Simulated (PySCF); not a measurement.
NMR shielding calculation of C$_{8}$H$_{6}$FN

The run: NMR shielding calculation of C$_{8}$H$_{6}$FN (7-fluoro-1h-indole), SMILES Fc1cccc2cc[nH]c12. Method and program: GIAO HSE06/6-311G** NMR shielding, non-relativistic, gas phase (PySCF 2.14.0).

The geometry comes from this level: GFN2-xTB. It belongs to a series of runs on one base structure; here: HSE06/6-311G**; level_shift 0.2; conv 1e-07. Figures and captions count atoms from 1; the log counts them from 0 in places.

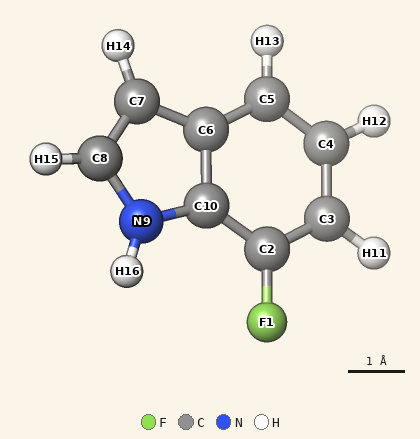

The input geometry (ball-and-stick view, seen at a tilt; atoms are numbered from 1 in the order of the input).

Input:
```
{"job": {"kind": "nmr", "xc": "HSE06", "basis": "6-311G**", "pop": true, "scf": {"level_shift": 0.2, "conv": 1e-07}}, "charge": 0, "multiplicity": 1}
F     -0.433695     2.825961    -0.195715
C     -0.659010     1.493097    -0.055595
C     -1.933969     1.015025     0.128212
C     -2.150023    -0.359477     0.271211
C     -1.111832    -1.260820     0.232663
C      0.187195    -0.784307     0.045256
C      1.467170    -1.398735    -0.046206
C      2.377847    -0.404280    -0.232259
N      1.747520     0.807180    -0.264671
C      0.410183     0.607599    -0.098167
H     -2.759360     1.708129     0.159441
H     -3.161149    -0.708306     0.415652
H     -1.290927    -2.318886     0.344138
H      1.671451    -2.448263     0.019389
H      3.442901    -0.468075    -0.346121
H      2.188099     1.703101    -0.388639
```

The first line tells a small driver script what to run in PySCF; the rest is the geometry in Å.

Hardware: 1 CPU thread, shared host.

Run as:
```bash
OMP_NUM_THREADS=1 python <driver script> task.json out
```

Log:
```
final grid: 144496 points
cycle   1  E = -462.6109056673  dE =  2.107e+00  |g| = 5.895e-01  |ddm| = 4.080e+00
cycle   2  E = -462.6247269117  dE = -1.382e-02  |g| = 6.122e-01  |ddm| = 1.225e+00
cycle   3  E = -462.6864363824  dE = -6.171e-02  |g| = 9.620e-02  |ddm| = 4.335e-01
cycle   4  E = -462.6886378524  dE = -2.201e-03  |g| = 4.082e-02  |ddm| = 1.465e-01
cycle   5  E = -462.6889425216  dE = -3.047e-04  |g| = 9.739e-03  |ddm| = 6.171e-02
cycle   6  E = -462.6889585459  dE = -1.602e-05  |g| = 4.566e-03  |ddm| = 9.553e-03
cycle   7  E = -462.6889632834  dE = -4.737e-06  |g| = 1.161e-03  |ddm| = 4.519e-03
cycle   8  E = -462.6889631939  dE =  8.944e-08  |g| = 3.275e-04  |ddm| = 1.479e-03
cycle   9  E = -462.6889635818  dE = -3.878e-07  |g| = 6.929e-05  |ddm| = 4.723e-04
cycle  10  E = -462.6889635838  dE = -2.071e-09  |g| = 2.766e-05  |ddm| = 1.149e-04
level shift removed, Fock matrix diagonalised once more
converged SCF energy = -462.6889635838

GIAO shielding tensors (ppm)
atom      isotropic    diamagn.    paramagn.     s11        s22        s33       span
  0 F      324.344     472.338    -147.994    250.978    323.712    398.343    147.365
  1 C       32.427     248.515    -216.088    -27.220     39.331     85.170    112.390
  2 C       78.211     254.283    -176.072     -3.278     67.556    170.354    173.631
  3 C       65.401     253.716    -188.316    -36.423     57.124    175.502    211.925
  4 C       69.599     250.776    -181.177    -25.408     57.510    176.695    202.103
  5 C       53.171     259.896    -206.725    -13.981      9.458    164.035    178.017
  6 C       82.190     252.423    -170.233      5.418     79.934    161.218    155.800
  7 C       63.472     253.960    -190.487    -18.450     67.128    141.739    160.190
  8 N      128.347     325.515    -197.169     57.967    137.139    189.934    131.968
  9 C       62.878     258.817    -195.938      6.233     33.608    148.793    142.560
 10 H       24.898      29.865      -4.967     20.609     25.794     28.291      7.682
 11 H       24.722      29.708      -4.987     20.266     26.195     27.704      7.438
 12 H       24.348      31.358      -7.010     19.530     25.396     28.120      8.590
 13 H       25.284      31.240      -5.956     21.405     26.949     27.499      6.094
 14 H       24.921      29.209      -4.287     20.844     26.521     27.399      6.555
 15 H       24.332      31.788      -7.456     15.821     26.177     30.998     15.177
```

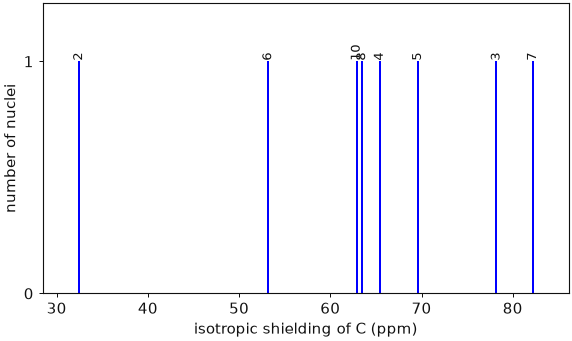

Isotropic shieldings of the carbon nuclei in this fixed geometry, labelled by atom number; shielding grows to the right, so chemical shift grows to the left. The least shielded is C2 (32.4 ppm), the most shielded C7 (82.2 ppm).

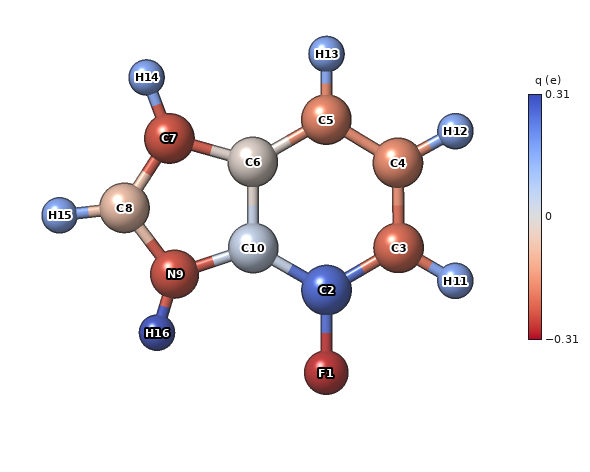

IAO charges, as the colour of each atom (ball-and-stick view, seen on its broad side; atoms are numbered from 1 in the order of the input). By element: F −0.28, C −0.24 to +0.26, N −0.25 and H +0.16 to +0.30 e.

Results in brief:

```tsv
quantity	value
outcome	converged
total energy	−462.688964 hartree
HOMO	−5.64 eV
LUMO	−0.62 eV
dipole moment	1.79 D
isotropic shielding, F	324.3 ppm
isotropic shielding, C	32.4 to 82.2 ppm
isotropic shielding, N	128.3 ppm
isotropic shielding, H	24.3 to 25.3 ppm
wall time	1.7 min
peak memory	1.1 GiB
```

Notes:

Settings chosen away from the usual ones: HSE06/6-311G**; level_shift 0.2; conv 1e-07.

Hardware used: one thread of Arm Neoverse N1. The machine was shared with other jobs.
